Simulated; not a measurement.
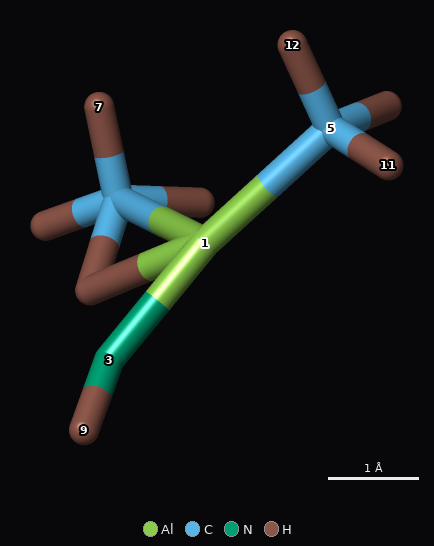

**Figure 1.** The starting structure (stick view, seen at a tilt; atoms are numbered from 1 in the order of the input). Sticks mark near contacts.

Run report: C2H8AlN, molecular dynamics (part 1 of 3)

System: C2H8AlN.
Method: UKS B3LYP-D4/6-31G*.

It belongs to a series of runs on one base structure; here: dynamics from the highest image of the converged band. Figures and captions count atoms from 1; the log counts them from 0 in places.

Output
```
Engine: dft, x86_64-unknown-linux-gnu
Functional definition: B3LYP
  parameter a0 = 0.2
  parameter ax = 0.72
  parameter ac = 0.81
  exchange = (1 - a0 - ax)*slater_x + ax*b88_x + a0*exact_x
  correlation = (1 - ac)*vwn_rpa_c + ac*lyp_c
926 factors; integrals over basis functions are off by at most 6.9e-4 eV
mean field evaluation 1: about -10273.1433 eV, gradient 6.1e1 eV
mean field evaluation 2: about -10219.3624 eV, gradient 9.9e1 eV
mean field evaluation 4: about -10289.4986 eV, gradient 7.6e0 eV
mean field evaluation 8: about -10289.8811 eV, gradient 7.8e-2 eV
mean field evaluation 16: about -10289.8812 eV, gradient 1.7e-5 eV
mean field -10289.88116284 eV, -378.1461580024 hartree, gradient 1.7e-5 eV, S^2 0.000000; 0 other end points of the search recorded, 0 dependent functions left out
the calculation of the forces begins
reference -10289.88141560 eV, -378.1461672912 hartree; 20, 20 occupied and 60, 60 virtual orbitals, 926 factors
md step     0: t =     0.00 fs  T =   100.0 K  F+E_penalty+E_count = -10290.18806759 eV  E_kin = 0.129260 eV  conserved = -10290.05880759 eV  (30 SCF iters)
these checks for a lower state are left out or cut short: starts, cluster_reference, orbital_swaps, neighbouring_geometries, increment
926 factors; integrals over basis functions are off by at most 6.9e-4 eV
mean field -10289.87826801 eV, -378.1460516194 hartree, gradient 2.2e-5 eV, S^2 0.000000; 0 other end points of the search recorded, 0 dependent functions left out
[... from here on the field's lines of each further geometry are left out, up to the last ...]
md step     1: t =     0.50 fs  T =    97.8 K  F+E_penalty+E_count = -10290.18518295 eV  E_kin = 0.126425 eV  conserved = -10290.05875815 eV  (27 SCF iters)
md step     2: t =     1.00 fs  T =    91.8 K  F+E_penalty+E_count = -10290.17728277 eV  E_kin = 0.118664 eV  conserved = -10290.05861924 eV  (28 SCF iters)
md step     3: t =     1.50 fs  T =    83.6 K  F+E_penalty+E_count = -10290.16655672 eV  E_kin = 0.108116 eV  conserved = -10290.05844029 eV  (28 SCF iters)
md step     4: t =     2.00 fs  T =    75.5 K  F+E_penalty+E_count = -10290.15582229 eV  E_kin = 0.097540 eV  conserved = -10290.05828194 eV  (28 SCF iters)
md step     5: t =     2.50 fs  T =    69.1 K  F+E_penalty+E_count = -10290.14757196 eV  E_kin = 0.089376 eV  conserved = -10290.05819573 eV  (28 SCF iters)
md step     6: t =     3.00 fs  T =    65.7 K  F+E_penalty+E_count = -10290.14316540 eV  E_kin = 0.084959 eV  conserved = -10290.05820666 eV  (26 SCF iters)
md step     7: t =     3.50 fs  T =    65.1 K  F+E_penalty+E_count = -10290.14243834 eV  E_kin = 0.084133 eV  conserved = -10290.05830498 eV  (27 SCF iters)
md step     8: t =     4.00 fs  T =    66.1 K  F+E_penalty+E_count = -10290.14385616 eV  E_kin = 0.085406 eV  conserved = -10290.05844987 eV  (27 SCF iters)
md step     9: t =     4.50 fs  T =    67.0 K  F+E_penalty+E_count = -10290.14515297 eV  E_kin = 0.086568 eV  conserved = -10290.05858449 eV  (27 SCF iters)
md step    10: t =     5.00 fs  T =    66.2 K  F+E_penalty+E_count = -10290.14422427 eV  E_kin = 0.085568 eV  conserved = -10290.05865620 eV  (26 SCF iters)
md step    11: t =     5.50 fs  T =    62.9 K  F+E_penalty+E_count = -10290.13994980 eV  E_kin = 0.081314 eV  conserved = -10290.05863622 eV  (27 SCF iters)
md step    12: t =     6.00 fs  T =    57.3 K  F+E_penalty+E_count = -10290.13263776 eV  E_kin = 0.074106 eV  conserved = -10290.05853174 eV  (28 SCF iters)
md step    13: t =     6.50 fs  T =    50.7 K  F+E_penalty+E_count = -10290.12391219 eV  E_kin = 0.065529 eV  conserved = -10290.05838316 eV  (28 SCF iters)
md step    14: t =     7.00 fs  T =    44.7 K  F+E_penalty+E_count = -10290.11608686 eV  E_kin = 0.057840 eV  conserved = -10290.05824688 eV  (28 SCF iters)
md step    15: t =     7.50 fs  T =    41.1 K  F+E_penalty+E_count = -10290.11129004 eV  E_kin = 0.053119 eV  conserved = -10290.05817126 eV  (27 SCF iters)
md step    16: t =     8.00 fs  T =    40.6 K  F+E_penalty+E_count = -10290.11070912 eV  E_kin = 0.052531 eV  conserved = -10290.05817824 eV  (27 SCF iters)
md step    17: t =     8.50 fs  T =    43.3 K  F+E_penalty+E_count = -10290.11424162 eV  E_kin = 0.055983 eV  conserved = -10290.05825875 eV  (27 SCF iters)
md step    18: t =     9.00 fs  T =    48.2 K  F+E_penalty+E_count = -10290.12062848 eV  E_kin = 0.062247 eV  conserved = -10290.05838123 eV  (28 SCF iters)
md step    19: t =     9.50 fs  T =    53.7 K  F+E_penalty+E_count = -10290.12794301 eV  E_kin = 0.069437 eV  conserved = -10290.05850587 eV  (28 SCF iters)
md step    20: t =    10.00 fs  T =    58.5 K  F+E_penalty+E_count = -10290.13421675 eV  E_kin = 0.075619 eV  conserved = -10290.05859771 eV  (27 SCF iters)
md step    21: t =    10.50 fs  T =    61.4 K  F+E_penalty+E_count = -10290.13799780 eV  E_kin = 0.079364 eV  conserved = -10290.05863425 eV  (32 SCF iters)
md step    22: t =    11.00 fs  T =    62.0 K  F+E_penalty+E_count = -10290.13870751 eV  E_kin = 0.080098 eV  conserved = -10290.05860993 eV  (27 SCF iters)
md step    23: t =    11.50 fs  T =    60.5 K  F+E_penalty+E_count = -10290.13672740 eV  E_kin = 0.078191 eV  conserved = -10290.05853644 eV  (28 SCF iters)
md step    24: t =    12.00 fs  T =    57.8 K  F+E_penalty+E_count = -10290.13321249 eV  E_kin = 0.074773 eV  conserved = -10290.05843914 eV  (29 SCF iters)
md step    25: t =    12.50 fs  T =    55.2 K  F+E_penalty+E_count = -10290.12968992 eV  E_kin = 0.071340 eV  conserved = -10290.05834993 eV  (29 SCF iters)
md step    26: t =    13.00 fs  T =    53.6 K  F+E_penalty+E_count = -10290.12756315 eV  E_kin = 0.069267 eV  conserved = -10290.05829565 eV  (28 SCF iters)
md step    27: t =    13.50 fs  T =    53.7 K  F+E_penalty+E_count = -10290.12769283 eV  E_kin = 0.069404 eV  conserved = -10290.05828888 eV  (28 SCF iters)
md step    28: t =    14.00 fs  T =    55.6 K  F+E_penalty+E_count = -10290.13020549 eV  E_kin = 0.071883 eV  conserved = -10290.05832283 eV  (27 SCF iters)
md step    29: t =    14.50 fs  T =    59.0 K  F+E_penalty+E_count = -10290.13459491 eV  E_kin = 0.076218 eV  conserved = -10290.05837680 eV  (28 SCF iters)
md step    30: t =    15.00 fs  T =    63.1 K  F+E_penalty+E_count = -10290.14003567 eV  E_kin = 0.081607 eV  conserved = -10290.05842822 eV  (28 SCF iters)
md step    31: t =    15.50 fs  T =    67.5 K  F+E_penalty+E_count = -10290.14573094 eV  E_kin = 0.087268 eV  conserved = -10290.05846266 eV  (27 SCF iters)
md step    32: t =    16.00 fs  T =    71.7 K  F+E_penalty+E_count = -10290.15114146 eV  E_kin = 0.092666 eV  conserved = -10290.05847593 eV  (27 SCF iters)
md step    33: t =    16.50 fs  T =    75.5 K  F+E_penalty+E_count = -10290.15606669 eV  E_kin = 0.097599 eV  conserved = -10290.05846789 eV  (28 SCF iters)
md step    34: t =    17.00 fs  T =    79.1 K  F+E_penalty+E_count = -10290.16066054 eV  E_kin = 0.102223 eV  conserved = -10290.05843763 eV  (29 SCF iters)
md step    35: t =    17.50 fs  T =    82.8 K  F+E_penalty+E_count = -10290.16544610 eV  E_kin = 0.107060 eV  conserved = -10290.05838601 eV  (28 SCF iters)
md step    36: t =    18.00 fs  T =    87.4 K  F+E_penalty+E_count = -10290.17128831 eV  E_kin = 0.112964 eV  conserved = -10290.05832415 eV  (28 SCF iters)
md step    37: t =    18.50 fs  T =    93.6 K  F+E_penalty+E_count = -10290.17921713 eV  E_kin = 0.120942 eV  conserved = -10290.05827487 eV  (29 SCF iters)
md step    38: t =    19.00 fs  T =   102.0 K  F+E_penalty+E_count = -10290.19007484 eV  E_kin = 0.131810 eV  conserved = -10290.05826496 eV  (29 SCF iters)
md step    39: t =    19.50 fs  T =   112.8 K  F+E_penalty+E_count = -10290.20410682 eV  E_kin = 0.145796 eV  conserved = -10290.05831109 eV  (29 SCF iters)
md step    40: t =    20.00 fs  T =   125.6 K  F+E_penalty+E_count = -10290.22070656 eV  E_kin = 0.162298 eV  conserved = -10290.05840899 eV  (29 SCF iters)
md step    41: t =    20.50 fs  T =   139.2 K  F+E_penalty+E_count = -10290.23847958 eV  E_kin = 0.179948 eV  conserved = -10290.05853167 eV  (28 SCF iters)
md step    42: t =    21.00 fs  T =   152.4 K  F+E_penalty+E_count = -10290.25564999 eV  E_kin = 0.197011 eV  conserved = -10290.05863859 eV  (31 SCF iters)
md step    43: t =    21.50 fs  T =   164.0 K  F+E_penalty+E_count = -10290.27067574 eV  E_kin = 0.211986 eV  conserved = -10290.05869022 eV  (31 SCF iters)
md step    44: t =    22.00 fs  T =   173.4 K  F+E_penalty+E_count = -10290.28284807 eV  E_kin = 0.224184 eV  conserved = -10290.05866390 eV  (32 SCF iters)
md step    45: t =    22.50 fs  T =   181.1 K  F+E_penalty+E_count = -10290.29263730 eV  E_kin = 0.234074 eV  conserved = -10290.05856340 eV  (29 SCF iters)
md step    46: t =    23.00 fs  T =   188.2 K  F+E_penalty+E_count = -10290.30162840 eV  E_kin = 0.243207 eV  conserved = -10290.05842091 eV  (30 SCF iters)
md step    47: t =    23.50 fs  T =   196.3 K  F+E_penalty+E_count = -10290.31202433 eV  E_kin = 0.253737 eV  conserved = -10290.05828769 eV  (29 SCF iters)
md step    48: t =    24.00 fs  T =   207.1 K  F+E_penalty+E_count = -10290.32586113 eV  E_kin = 0.267645 eV  conserved = -10290.05821615 eV  (27 SCF iters)
md step    49: t =    24.50 fs  T =   221.2 K  F+E_penalty+E_count = -10290.34420491 eV  E_kin = 0.285964 eV  conserved = -10290.05824080 eV  (28 SCF iters)
md step    50: t =    25.00 fs  T =   238.5 K  F+E_penalty+E_count = -10290.36663034 eV  E_kin = 0.308267 eV  conserved = -10290.05836370 eV  (28 SCF iters)
md step    51: t =    25.50 fs  T =   257.4 K  F+E_penalty+E_count = -10290.39120361 eV  E_kin = 0.332654 eV  conserved = -10290.05854997 eV  (28 SCF iters)
md step    52: t =    26.00 fs  T =   275.6 K  F+E_penalty+E_count = -10290.41502701 eV  E_kin = 0.356288 eV  conserved = -10290.05873913 eV  (29 SCF iters, 3 dispersion substeps)
md step    53: t =    26.50 fs  T =   291.1 K  F+E_penalty+E_count = -10290.43518397 eV  E_kin = 0.376318 eV  conserved = -10290.05886583 eV  (31 SCF iters, 3 dispersion substeps)
md step    54: t =    27.00 fs  T =   302.4 K  F+E_penalty+E_count = -10290.44975425 eV  E_kin = 0.390870 eV  conserved = -10290.05888440 eV  (30 SCF iters, 3 dispersion substeps)
md step    55: t =    27.50 fs  T =   309.2 K  F+E_penalty+E_count = -10290.45851741 eV  E_kin = 0.399730 eV  conserved = -10290.05878714 eV  (29 SCF iters, 3 dispersion substeps)
md step    56: t =    28.00 fs  T =   312.9 K  F+E_penalty+E_count = -10290.46307509 eV  E_kin = 0.404470 eV  conserved = -10290.05860508 eV  (29 SCF iters, 3 dispersion substeps)
md step    57: t =    28.50 fs  T =   315.6 K  F+E_penalty+E_count = -10290.46636033 eV  E_kin = 0.407964 eV  conserved = -10290.05839674 eV  (29 SCF iters, 3 dispersion substeps)
md step    58: t =    29.00 fs  T =   319.9 K  F+E_penalty+E_count = -10290.47171960 eV  E_kin = 0.413493 eV  conserved = -10290.05822688 eV  (29 SCF iters, 3 dispersion substeps)
md step    59: t =    29.50 fs  T =   327.8 K  F+E_penalty+E_count = -10290.48188961 eV  E_kin = 0.423743 eV  conserved = -10290.05814670 eV  (28 SCF iters, 3 dispersion substeps)
md step    60: t =    30.00 fs  T =   340.4 K  F+E_penalty+E_count = -10290.49818667 eV  E_kin = 0.440007 eV  conserved = -10290.05817987 eV  (29 SCF iters, 3 dispersion substeps)
md step    61: t =    30.50 fs  T =   357.3 K  F+E_penalty+E_count = -10290.52013026 eV  E_kin = 0.461812 eV  conserved = -10290.05831840 eV  (30 SCF iters, 3 dispersion substeps)
md step    62: t =    31.00 fs  T =   376.8 K  F+E_penalty+E_count = -10290.54557634 eV  E_kin = 0.487051 eV  conserved = -10290.05852560 eV  (29 SCF iters, 3 dispersion substeps)
md step    63: t =    31.50 fs  T =   396.5 K  F+E_penalty+E_count = -10290.57130721 eV  E_kin = 0.512562 eV  conserved = -10290.05874519 eV  (30 SCF iters, 3 dispersion substeps)
md step    64: t =    32.00 fs  T =   413.9 K  F+E_penalty+E_count = -10290.59392524 eV  E_kin = 0.535011 eV  conserved = -10290.05891423 eV  (30 SCF iters, 3 dispersion substeps)
md step    65: t =    32.50 fs  T =   426.9 K  F+E_penalty+E_count = -10290.61083101 eV  E_kin = 0.551852 eV  conserved = -10290.05897862 eV  (30 SCF iters, 3 dispersion substeps)
the calculation of the forces begins
reference -10290.31045312 eV, -378.1619341294 hartree; 20, 20 occupied and 60, 60 virtual orbitals, 926 factors
926 factors; integrals over basis functions are off by at most 4.1e-4 eV
mean field evaluation 448: about -10290.3102 eV, gradient 7.5e-2 eV
mean field -10290.31019644 eV, -378.1619246964 hartree, gradient 5.8e-5 eV, S^2 0.000000; 1 other end points of the search recorded, 0 dependent functions left out
the calculation of the forces begins
reference -10290.31045312 eV, -378.1619341294 hartree; 20, 20 occupied and 60, 60 virtual orbitals, 926 factors
md step    66: t =    33.00 fs  T =   434.9 K  F+E_penalty+E_count = -10290.62102600 eV  E_kin = 0.562115 eV  conserved = -10290.05891084 eV  (32 SCF iters, 3 dispersion substeps)
```

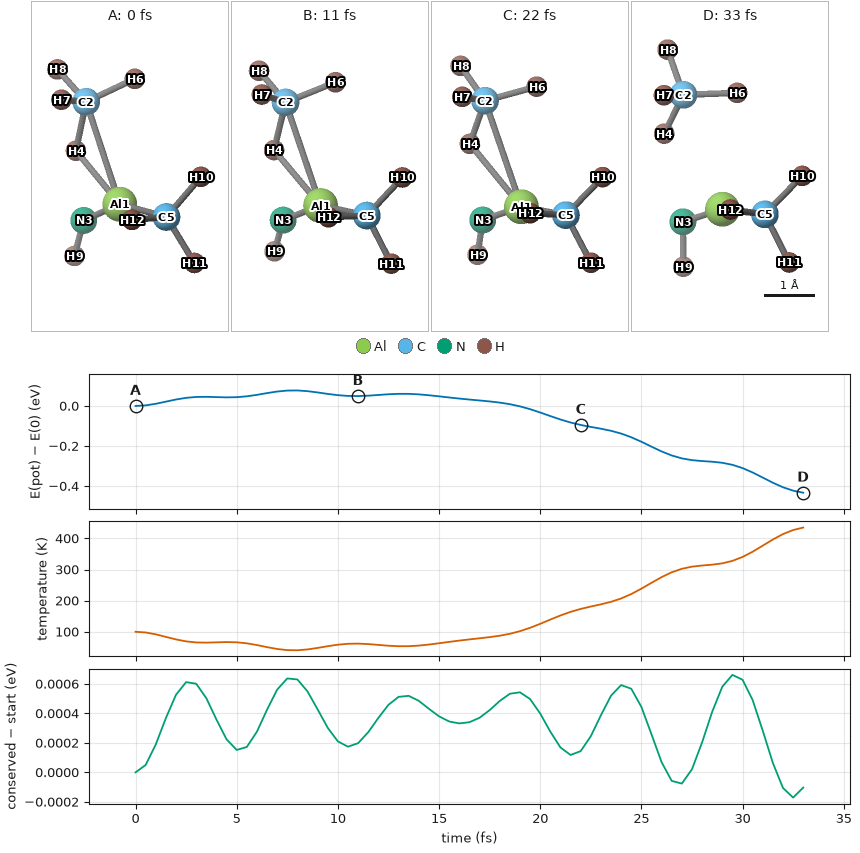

**Figure 2.** Frames of the molecular dynamics (ball-and-stick, seen at a tilt) above the curves, on which the letters mark them. The trajectory kept here has 67 frames over 33 fs. The temperature starts at 100 K, ranges from 41 to 435 K and averages 238 K over the second half. The potential energy ends 0.433 eV below its first value. The conserved quantity stays within 0.00083 eV. After an unweighted best fit of the last frame on the first, the root-mean-square displacement is 0.25 Å, and H4 has moved furthest (0.42 Å).

```
Total energy: -10290.62128268 eV, -378.1733569049 hartree
Atom 0 at    -0.231198    -0.719028    -0.309617 Å, force     0.043262    -0.347063    -0.543427 eV/Å
Atom 1 at     0.493255     0.878834     1.417948 Å, force     0.469674     0.877632    -0.077981 eV/Å
Atom 2 at    -0.033541    -1.934103     0.859655 Å, force    -0.148616    -0.328319    -0.221390 eV/Å
Atom 3 at     0.602988    -0.206497     1.537959 Å, force     0.228793    -0.065314     0.117205 eV/Å
Atom 4 at    -0.375375     0.389710    -1.938424 Å, force    -0.118869    -0.295496     0.508439 eV/Å
Atom 5 at    -0.515986     1.175233     1.116997 Å, force    -0.145137     0.130502    -0.021252 eV/Å
Atom 6 at     1.245977     1.357430     0.758722 Å, force    -0.288473    -0.275851     0.303046 eV/Å
Atom 7 at     0.624635     1.263299     2.429383 Å, force    -0.000541     0.165266     0.123284 eV/Å
Atom 8 at    -0.219518    -2.908131     0.635317 Å, force    -0.030140    -0.216884     0.070102 eV/Å
Atom 9 at    -1.051446     1.218946    -1.720203 Å, force    -0.021599     0.204672    -0.230460 eV/Å
Atom 10 at    -0.830955    -0.247378    -2.708114 Å, force     0.067544     0.137129    -0.026343 eV/Å
Atom 11 at     0.588405     0.767272    -2.293073 Å, force    -0.055898     0.013726    -0.001223 eV/Å
Dipole moment:    -0.044774     0.606590    -0.374549 e Å
```

Trajectory as extended XYZ (Å, eV, eV/Å), 38 of the 67 frames kept, from step=0 to step=66
```
12
Properties=species:S:1:pos:R:3:forces:R:3 step=0 time_fs=0.0 energy=-10290.18807 temperature=100.0
Al   -0.1616   -0.6198   -0.2795    0.0118  -0.0019   0.0007
C     0.4125    0.7407    1.3657    0.0054   0.0022   0.0004
N    -0.0398   -1.8824    0.8551   -0.0168  -0.0026  -0.0216
H     0.2727   -0.5754    1.4664    0.0006   0.0010   0.0043
C    -0.4243    0.3275   -1.9714    0.0007  -0.0044   0.0128
H    -0.4689    1.3916    1.3019   -0.0008   0.0001  -0.0007
H     1.2417    1.1933    0.8052    0.0003   0.0004  -0.0001
H     0.7265    0.7702    2.4168   -0.0001   0.0001   0.0010
H    -0.1305   -2.8815    0.9879    0.0041   0.0034   0.0096
H    -0.9843    1.2600   -1.8372   -0.0039  -0.0010  -0.0031
H    -0.9808   -0.3027   -2.6750    0.0013  -0.0019  -0.0032
H     0.5368    0.5783   -2.4360   -0.0027   0.0046  -0.0001
12
Properties=species:S:1:pos:R:3:forces:R:3 step=2 time_fs=1.0 energy=-10290.17728 temperature=91.8
Al   -0.1632   -0.6217   -0.2805    0.0188   0.0127  -0.0065
C     0.4136    0.7405    1.3639    0.3195  -0.0041  -0.3542
N    -0.0385   -1.8813    0.8558   -0.0563  -0.4419   0.0816
H     0.2714   -0.5696    1.4659    0.0523  -0.0087  -0.0292
C    -0.4249    0.3322   -1.9699    0.0807  -0.2150  -0.1682
H    -0.4696    1.3750    1.3068   -0.2073   0.2036  -0.0615
H     1.2522    1.2099    0.8116   -0.2718  -0.1568   0.1085
H     0.7185    0.7686    2.4070    0.1103  -0.0057   0.3487
H    -0.1332   -2.8874    1.0052    0.0308   0.4183  -0.0850
H    -0.9882    1.2633   -1.8374    0.0396  -0.0235  -0.0587
H    -0.9704   -0.3125   -2.6801    0.0660   0.1708   0.1475
H     0.5492    0.5678   -2.4286   -0.1826   0.0502   0.0770
12
Properties=species:S:1:pos:R:3:forces:R:3 step=4 time_fs=2.0 energy=-10290.15582 temperature=75.5
Al   -0.1647   -0.6236   -0.2815    0.0228   0.0209  -0.0057
C     0.4151    0.7403    1.3618    0.5163   0.0093  -0.5614
N    -0.0372   -1.8805    0.8566   -0.0822  -0.6867   0.1532
H     0.2705   -0.5639    1.4652    0.1022  -0.0188  -0.0594
C    -0.4254    0.3367   -1.9685    0.1585  -0.4015  -0.2862
H    -0.4723    1.3603    1.3111   -0.3402   0.3469  -0.1108
H     1.2602    1.2250    0.8190   -0.4601  -0.2710   0.1635
H     0.7116    0.7669    2.4005    0.1846  -0.0126   0.5884
H    -0.1357   -2.8894    1.0216    0.0438   0.6454  -0.1574
H    -0.9918    1.2664   -1.8381    0.0761  -0.0382  -0.1053
H    -0.9594   -0.3208   -2.6838    0.0933   0.3012   0.2518
H     0.5599    0.5579   -2.4205   -0.3151   0.1052   0.1294
```

Timing: the B3LYP-D4/6-31G* dynamics run behind this (12 atoms in its input) needed 7.2 min on 2 threads of AMD EPYC 7571, with a peak memory of 0.25 GiB. Launch command: `dft run input.yaml --threads 2 --pin off --max-ram 3072MiB --backend cpu --events-out ev --progress --plain --runs-dir out`. The host was shared, so the time is rough. The program was a development build.
